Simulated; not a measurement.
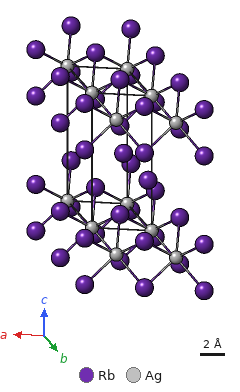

Starting structure of a crystal of Rb₃Ag (a generated structure, set up in P-6m2). Style: ball-and-stick. Shown: the cell of the calculation, repeated 1 × 2 × 1 with one cell outlined, from a free direction.

All numbers below come from an electronic-structure code, DFT PBE, scalar-relativistic, plane waves, PAW.

Input file:
```yaml
crystal:
  lattice:
    - [5.0149773839, 0.0, 0.0]
    - [-2.507488692, 4.3430978139, 0.0]
    - [0.0, 0.0, 12.9130901]
  atoms:
    - { symbol: Rb, position: [0.6666666667, 0.3333333333, 0.827931] }
    - { symbol: Rb, position: [0.6666666667, 0.3333333333, 0.172069] }
    - { symbol: Rb, position: [0.3333333333, 0.6666666667, 0.5] }
    - { symbol: Ag, position: [0.0, 0.0, 0.0] }
basis:
  ecutwfc: 420
kpoints:
  mp_grid: { grid: [12, 12, 4] }
hamiltonian:
  xc: pbe
scf:
  occupations: { method: fermi_dirac, width: 0.15 }
output:
  forces: true
  stress: true
  eigenvalues: true
relax:
  adjacent_minimum: "off"
  f_tol: 0.001
  max_steps: 60
  cell: { stress_tol: 0.01 }
```

Run as
```bash
dft run input.yaml --threads 1 --pin off --max-ram 3072MiB --backend cpu --events-out ev --progress --plain --runs-dir out
```

**Where does the relaxation end?**

After 3 accepted moves (4 points after the start) the energy has fallen by 0.1 meV per atom. The largest force component goes from 0.017 to 0.00065 eV/Å. The pressure goes from 0.01 to 0.00 GPa. At 1 point the geometry stayed and the basis and grid were re-selected for the new cell (energy shift of less than 0.05 meV per atom at most each time). The largest moves relative to the cell, 0.026 Å, are those of Rb1 and Rb2. Rb2 goes along −c. Ag stays in place. The drawn cell changes as follows: a = b 5.015 → 5.024 Å (+0.2 %), c 12.913 → 12.990 Å (+0.6 %); the volume changes by +0.9 %. The space group stays P-6m2 (No. 187).

Final geometry:

```xyz
4
Lattice="5.0236 0.0000 0.0000 -2.5118 4.3506 0.0000 0.0000 0.0000 12.9904" Properties=species:S:1:pos:R:3 pbc="T T T"
Rb    2.5118    1.4502   10.7810
Rb    2.5118    1.4502    2.2094
Rb    0.0000    2.9004    6.4952
Ag   -2.5118    4.3506    0.0000
```

Cost: the PBE cell relaxation behind this (4 atoms in its input) needed 2.9 min (wall time) on one thread of Intel Xeon Platinum 8259CL (Skylake/Cascade Lake), with a peak memory of 0.76 GiB. The host was shared, so the time is rough. The program was a development build.
